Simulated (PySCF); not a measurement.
```xyz
16
charge 0, multiplicity 1
Sn    0.5650   -0.9052    2.2862
Cl   -0.0770   -3.1441    2.2661
Cl    1.3473   -0.3448    4.3980
S    -1.3841    0.4662    1.9798
Sn   -2.4377   -0.6957    0.1625
Cl   -3.9948   -2.2388    0.9138
Cl   -3.5488    0.9428   -1.0701
S    -0.9511   -1.9323   -1.2649
Sn   -0.0445   -0.0739   -2.4939
Cl    2.1256   -0.6712   -3.0988
Cl   -1.2482    0.2971   -4.4385
S    -0.0043    2.0214   -1.3118
Sn    1.9345    1.6290    0.0552
Cl    3.8492    2.4929   -0.9290
Cl    1.5675    2.8195    2.0211
S     2.2671   -0.6969    0.5908
```

Work out the structure from the coordinates.

It has 16 atoms: 4 tin, 4 sulfur and 8 chlorine (Sn₄S₄Cl₈). Its SMILES string is `[Cl][Sn]1([Cl])[S][Sn]([Cl])([Cl])[S][Sn]([Cl])([Cl])[S][Sn]([Cl])([Cl])[S]1`. Coordination: 4 Sn tetrahedral; 4 S bent.

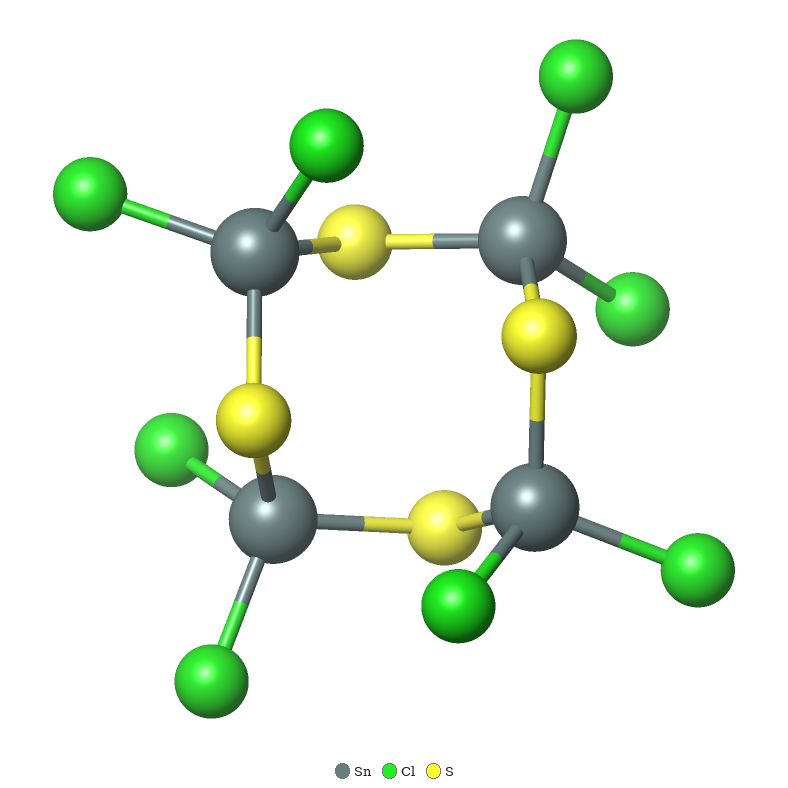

The picture comes from a calculation with PySCF.

Run time: the TDDFT CAM-B3LYP/def2-SVPD run behind this (16 atoms in its input) needed 37 min of wall time on 2 threads of AMD EPYC 7R43, with a peak memory of 4.7 GiB. The host was shared, so the time is rough.
